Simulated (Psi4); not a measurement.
# SnHSCl (SMILES [SH][Sn][Cl]): B3LYP/def2-QZVPPD (density fitting, core potential, sweep point 7)

Aim: the energy change on altering one bond length of SnHSCl at B3LYP/def2-QZVPPD (density fitting, core potential, sweep point 7), from 2 runs. 

The calculation is run with Psi4 1.11.

### 1 Starting point

SnHSCl has 4 atoms, charge 0, and is taken as a singlet. As SMILES, `[SH][Sn][Cl]`. The coordinates come from a PBE0-D4/def2-TZVP relaxation.

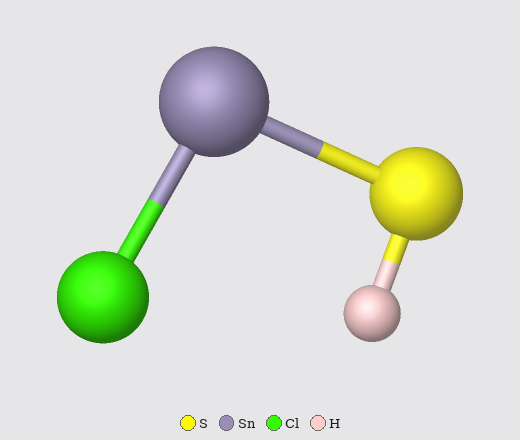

Viewed from a chosen angle; sulfur yellow, tin purple, chlorine green, hydrogen pink.

### 2 A single-point energy at B3LYP/def2-QZVPPD (density fitting, core potential, sweep point 7)

The input, clhssn.in:

```
memory 1.6 GB

molecule {
  S      0.185700     1.488500    -0.409700
  Sn    -1.395700    -0.351700    -0.341800
  Cl     0.088800    -1.950300     0.607800
  H      1.176700     0.753300     0.123400
  symmetry c1
}

set basis def2-QZVPPD
set reference rks
set puream true
set scf_type df
set dft_radial_points 99
set dft_spherical_points 590

energy('b3lyp')
print_variables()
```

Run with:

```sh
$ psi4 clhssn.in clhssn.out -n 1
```

clhssn.out:

```text
Psi4 1.11 release

   => Loading Basis Set <=

    Name: DEF2-QZVPPD
    Role: ORBITAL
    Keyword: BASIS

    !!!  WARNING: ECP capability is in beta. Please check occupations closely.  !!!

         ---------------------------------------------------------
                                   SCF
                              RKS Reference
                        1 Threads,   1525 MiB Core
         ---------------------------------------------------------

  ==> Geometry <==

    Molecular point group: c1
    Full point group: C1

    Geometry (in Angstrom), charge = 0, multiplicity = 1:

       Center              X                  Y                   Z               Mass
    ------------   -----------------  -----------------  -----------------  -----------------
         S            1.022103259768     1.818653959764    -0.235609340794    31.972071174400
         SN          -0.559296740232    -0.021546040236    -0.167709340794   119.902201630000
         CL           0.925203259768    -1.620146040236     0.781890659206    34.968852682000
         H            2.013103259768     1.083453959764     0.297490659206     1.007825032230

  Running in c1 symmetry.

  Rotational constants: A =      0.14759  B =      0.07801  C =      0.05103 [cm^-1]
  Rotational constants: A =   4424.60568  B =   2338.68325  C =   1529.98804 [MHz]
  Nuclear repulsion =  213.489034180479024

  Charge       = 0
  Multiplicity = 1
  Electrons    = 56
  Nalpha       = 28
  Nbeta        = 28

  ==> Algorithm <==

  SCF Algorithm Type is DF.
  DIIS enabled.
  MOM disabled.
  Fractional occupation disabled.
  Guess Type is SAD.
  Energy threshold   = 1.00e-06
  Density threshold  = 1.00e-06
  Integral threshold = 1.00e-12

  ==> Primary Basis <==

  Basis Set: DEF2-QZVPPD
    Blend: DEF2-QZVPPD
    Number of shells: 85
    Number of basis functions: 279
    Number of Cartesian functions: 341
    Spherical Harmonics?: true
    Max angular momentum: 4

  Core potential: DEF2-QZVPPD
    Number of shells: 4
    Number of ECP primitives: 18
    Number of ECP core electrons: 28
    Max angular momentum: 3

  ==> DFT Potential <==

   => LibXC <=

    Version 7.1.2

   => Composite Functional: B3LYP <=

    B3LYP Hyb-GGA Exchange-Correlation Functional

    Deriv               =              1
    GGA                 =           TRUE
    Meta                =          FALSE

    Exchange Hybrid     =           TRUE
    MP2 Hybrid          =          FALSE

   => Exchange Functionals <=

    0.0800   Slater exchange
    0.7200         Becke 88

   => Exact (HF) Exchange <=

    0.2000               HF

   => Correlation Functionals <=

    0.1900   Vosko, Wilk & Nusair (VWN5_RPA)
    0.8100   Lee, Yang & Parr

   => LibXC Density Thresholds  <==

    XC_HYB_GGA_XC_B3LYP:  1.00E-15

   => Molecular Quadrature <=

    Radial Scheme          =       TREUTLER
    Pruning Scheme         =           NONE
    Nuclear Scheme         =       TREUTLER

    Blocking Scheme        =         OCTREE
    BS radius alpha        =              1
    Pruning alpha          =              1
    Radial Points          =             99
    Spherical Points       =            590
    Total Points           =         226296
    Total Blocks           =           1802
    Max Points             =            256
    Max Functions          =            262
    Weights Tolerance      =       1.00E-15

   => Loading Basis Set <=

    Name: (DEF2-QZVPPD AUX)
    Role: JKFIT
    Keyword: DF_BASIS_SCF

  ==> Integral Setup <==

  DFHelper Memory: AOs need 0.297 GiB; user supplied 0.297 GiB.
  SCF_SUBTYPE=INCORE selected. In-core MEM_DF algorithm will be used.
  Using in-core AOs.

  ==> MemDFJK: Density-Fitted J/K Matrices <==

    J tasked:                   Yes
    K tasked:                   Yes
    wK tasked:                   No
    Memory [MiB]:               303
    Algorithm:                 Core
    Schwarz Cutoff:           1E-12
    Mask sparsity (%):       3.5071
    Fitting Condition:        1E-10

   => Auxiliary Basis Set <=

  Basis Set: (DEF2-QZVPPD AUX)
    Blend: DEF2-UNIVERSAL-JKFIT
    Number of shells: 128
    Number of basis functions: 492
    Number of Cartesian functions: 639
    Spherical Harmonics?: true
    Max angular momentum: 5

  Cached 50.0% of DFT collocation blocks in 0.662 [GiB].

  Minimum eigenvalue in the overlap matrix is 1.1541721666E-04.
  Reciprocal condition number of the overlap matrix is 1.3462201171E-05.
    Using symmetric orthogonalization.

  ==> Pre-Iterations <==

  SCF Guess: Superposition of Atomic Densities via on-the-fly atomic UHF (no occupation information).

   -------------------------
    Irrep   Nso     Nmo
   -------------------------
     A        279     279
   -------------------------
    Total     279     279
   -------------------------

  ==> Iterations <==

                           Total Energy        Delta E     RMS |[F,P]|

   @DF-RKS iter SAD: -1072.32681098677085   -1.07233e+03   0.00000e+00
   @DF-RKS iter   1: -1073.17090971064363   -8.44099e-01   3.45148e-03 ADIIS/DIIS
   @DF-RKS iter   2: -1073.03500776600845    1.35902e-01   4.06846e-03 ADIIS/DIIS
   @DF-RKS iter   3: -1073.55164892416155   -5.16641e-01   4.68025e-04 ADIIS/DIIS
   @DF-RKS iter   4: -1073.55511194640303   -3.46302e-03   2.27923e-04 ADIIS/DIIS
   @DF-RKS iter   5: -1073.55704202615016   -1.93008e-03   7.36147e-05 DIIS
   @DF-RKS iter   6: -1073.55730392928058   -2.61903e-04   1.45722e-05 DIIS
   @DF-RKS iter   7: -1073.55730915170557   -5.22242e-06   5.14437e-06 DIIS
   @DF-RKS iter   8: -1073.55731003583014   -8.84125e-07   1.38068e-06 DIIS
   @DF-RKS iter   9: -1073.55731010854697   -7.27168e-08   3.23210e-07 DIIS
  Energy and wave function converged.

  ==> Post-Iterations <==

   Electrons on quadrature grid:
      Ntotal   =   55.9999998660 ; deviation = -1.340e-07

    Orbital Energies [Eh]
    ---------------------

    Doubly Occupied:

       1A   -101.505817     2A    -88.855821     3A     -9.437958
       4A     -7.938019     5A     -7.196543     6A     -7.193561
       7A     -7.192513     8A     -5.899873     9A     -5.896735
      10A     -5.895056    11A     -5.131807    12A     -3.475816
      13A     -3.470964    14A     -3.467815    15A     -1.058116
      16A     -1.055417    17A     -1.052925    18A     -1.052575
      19A     -1.048489    20A     -0.797004    21A     -0.723991
      22A     -0.480655    23A     -0.410150    24A     -0.340122
      25A     -0.327492    26A     -0.318796    27A     -0.278284
      28A     -0.269534

    Virtual:

      29A     -0.112453    30A     -0.048403    31A     -0.028896
      32A     -0.009665    33A      0.014920    34A      0.026210
      35A      0.028677    36A      0.036317    37A      0.038620
      38A      0.048975    39A      0.052307    40A      0.053407
      41A      0.064624    42A      0.077878    43A      0.090659
      44A      0.098655    45A      0.101185    46A      0.108701
      47A      0.108939    48A      0.120659    49A      0.124487
      50A      0.140785    51A      0.155003    52A      0.159651
      53A      0.161133    54A      0.172173    55A      0.185689
      56A      0.198879    57A      0.203575    58A      0.213807
      59A      0.229119    60A      0.230669    61A      0.231247
      62A      0.241360    63A      0.242091    64A      0.250192
      65A      0.258925    66A      0.280384    67A      0.289505
      68A      0.313358    69A      0.319613    70A      0.326355
      71A      0.347765    72A      0.352170    73A      0.373283
      74A      0.374752    75A      0.387663    76A      0.394988
      77A      0.418113    78A      0.434620    79A      0.457901
      80A      0.459375    81A      0.474177    82A      0.479079
      83A      0.479350    84A      0.486951    85A      0.508720
      86A      0.523721    87A      0.537916    88A      0.552915
      89A      0.561373    90A      0.622575    91A      0.634202
      92A      0.644568    93A      0.650881    94A      0.653013
      95A      0.655130    96A      0.662867    97A      0.678311
      98A      0.695656    99A      0.697054   100A      0.710557
     101A      0.769239   102A      0.788458   103A      0.853948
     104A      0.936750   105A      0.958921   106A      1.000935
     107A      1.034879   108A      1.055615   109A      1.061022
     110A      1.061621   111A      1.081416   112A      1.102299
     113A      1.108543   114A      1.149733   115A      1.157510
     116A      1.176294   117A      1.186469   118A      1.191524
     119A      1.196570   120A      1.204753   121A      1.211995
     122A      1.230247   123A      1.231483   124A      1.259395
     125A      1.271688   126A      1.282405   127A      1.285966
     128A      1.298945   129A      1.333121   130A      1.342388
     131A      1.349917   132A      1.353950   133A      1.359884
     134A      1.374257   135A      1.382665   136A      1.389443
     137A      1.420552   138A      1.430643   139A      1.468300
     140A      1.486854   141A      1.532309   142A      1.544279
     143A      1.605417   144A      1.633151   145A      1.642797
     146A      1.667031   147A      1.687911   148A      1.704095
     149A      1.711661   150A      1.762965   151A      1.776212
     152A      1.785400   153A      1.869038   154A      1.920609
     155A      2.000705   156A      2.062564   157A      2.072554
     158A      2.087646   159A      2.112188   160A      2.148009
     161A      2.181247   162A      2.233301   163A      2.298195
     164A      2.323182   165A      2.373134   166A      2.452257
     167A      2.490292   168A      2.590775   169A      2.627059
     170A      2.677115   171A      2.754629   172A      2.758322
     173A      2.771888   174A      2.800034   175A      2.817044
     176A      2.831533   177A      2.851541   178A      2.871348
     179A      2.890553   180A      2.893631   181A      2.925208
     182A      3.016783   183A      3.027554   184A      3.073440
     185A      3.110466   186A      3.158247   187A      3.181972
     188A      3.199791   189A      3.207427   190A      3.279382
     191A      3.307586   192A      3.363793   193A      3.373033
     194A      3.393876   195A      3.401858   196A      3.418702
     197A      3.465460   198A      3.482428   199A      3.508277
     200A      3.597497   201A      3.598328   202A      3.600020
     203A      3.602705   204A      3.610940   205A      3.639215
     206A      3.643671   207A      3.689653   208A      3.705325
     209A      3.735321   210A      3.755274   211A      3.783852
     212A      3.839759   213A      3.927841   214A      3.945979
     215A      3.955500   216A      3.958866   217A      4.019868
     218A      4.045473   219A      4.069455   220A      4.077041
     221A      4.105960   222A      4.216401   223A      4.302436
     224A      4.359945   225A      4.421762   226A      4.469376
     227A      5.021321   228A      5.818748   229A      5.828784
     230A      6.300016   231A      6.328385   232A      6.516409
     233A      6.832941   234A      6.849226   235A      6.925755
     236A      7.402291   237A      7.952919   238A      7.987471
     239A      8.007729   240A      8.121951   241A      8.489357
     242A      8.499949   243A      8.566666   244A      8.664814
     245A      8.748862   246A      8.820833   247A      8.839423
     248A      8.861660   249A      8.904379   250A      9.056880
     251A      9.100833   252A      9.111326   253A      9.126485
     254A      9.129795   255A      9.374821   256A      9.449967
     257A     10.545174   258A     10.735258   259A     10.751101
     260A     10.771815   261A     10.811488   262A     10.886228
     263A     12.362158   264A     24.521197   265A     28.706659
     266A     28.760597   267A     28.920857   268A     29.110253
     269A     34.541350   270A     34.647031   271A     34.682397
     272A     41.712894   273A     41.722581   274A     41.768917
     275A     72.454535   276A     83.965560   277A     98.259408
     278A    450.871469   279A    525.425451

    Final Occupation by Irrep:
              A
    DOCC [    28 ]
    NA   [    28 ]
    NB   [    28 ]

  @DF-RKS Final Energy: -1073.55731010854697

   => Energetics <=

    Nuclear Repulsion Energy =            213.4890341804790239
    One-Electron Energy =               -1989.0679353576754238
    Two-Electron Energy =                 760.5196273224556762
    DFT Exchange-Correlation Energy =     -58.4980362538062550
    Empirical Dispersion Energy =           0.0000000000000000
    VV10 Nonlocal Energy =                  0.0000000000000000
    Total Energy =                      -1073.5573101085469716

Computation Completed

Properties will be evaluated at   0.000000,   0.000000,   0.000000 [a0]

Properties computed using the SCF density matrix

 Multipole Moments:

 ------------------------------------------------------------------------------------
     Multipole            Electronic (a.u.)      Nuclear  (a.u.)        Total (a.u.)
 ------------------------------------------------------------------------------------

 L = 1.  Multiply by 2.5417464519 to convert [e a0] to [Debye]
 Dipole X            :        -41.9882992           41.1784221           -0.8098771
 Dipole Y            :         -3.9104207            4.0920540            0.1816333
 Dipole Z            :        -11.8921721           11.5845444           -0.3076276
 Magnitude           :                                                    0.8851702

 ------------------------------------------------------------------------------------

	total time  =         26 seconds =       0.43 minutes

  Variable Map:
  ----------------------------------------------------------------------------
  "CURRENT ENERGY"              =>   -1073.557310108547
  "CURRENT REFERENCE ENERGY"    =>   -1073.557310108547
  "DD SOLVATION ENERGY"         =>       0.000000000000
  "DFT FUNCTIONAL TOTAL ENERGY" =>   -1073.557310108547
  "DFT TOTAL ENERGY"            =>   -1073.557310108547
  "DFT VV10 ENERGY"             =>       0.000000000000
  "DFT XC ENERGY"               =>     -58.498036253806
  "GRID ELECTRONS ALPHA"        =>      27.999999932996
  "GRID ELECTRONS BETA"         =>      27.999999932996
  "GRID ELECTRONS TOTAL"        =>      55.999999865992
  "NUCLEAR REPULSION ENERGY"    =>     213.489034180479
  "ONE-ELECTRON ENERGY"         =>   -1989.067935357675
  "PCM POLARIZATION ENERGY"     =>       0.000000000000
  "PE ENERGY"                   =>       0.000000000000
  "SCF ITERATION ENERGY"        =>   -1073.557310108547
  "SCF ITERATIONS"              =>       9.000000000000
  "SCF TOTAL ENERGY"            =>   -1073.557310108547
  "TWO-ELECTRON ENERGY"         =>     760.519627322456
  "XC GRID RADIAL POINTS"       =>      99.000000000000
  "XC GRID SPHERICAL POINTS"    =>     590.000000000000
  "XC GRID TOTAL POINTS"        =>  226296.000000000000

  Array Variable Map:
  ----------------------------------------------------------------------------
  "CURRENT DIPOLE"              =>      -0.809877059372 ... -0.307627621436 1 by 3
  "SCF DIPOLE"                  =>      -0.809877059372 ... -0.307627621436 1 by 3
  "SCF TOTAL ENERGIES"          =>   -1072.326810986771 ... -1073.557310108547 1 by 10

    Psi4 run time: 0:00:26.75
```

Wall time 28 s (1 thread of Intel Xeon Platinum 8488C (Sapphire Rapids), shared host); peak memory 1.2 GiB.

[end of part 1 of 2]
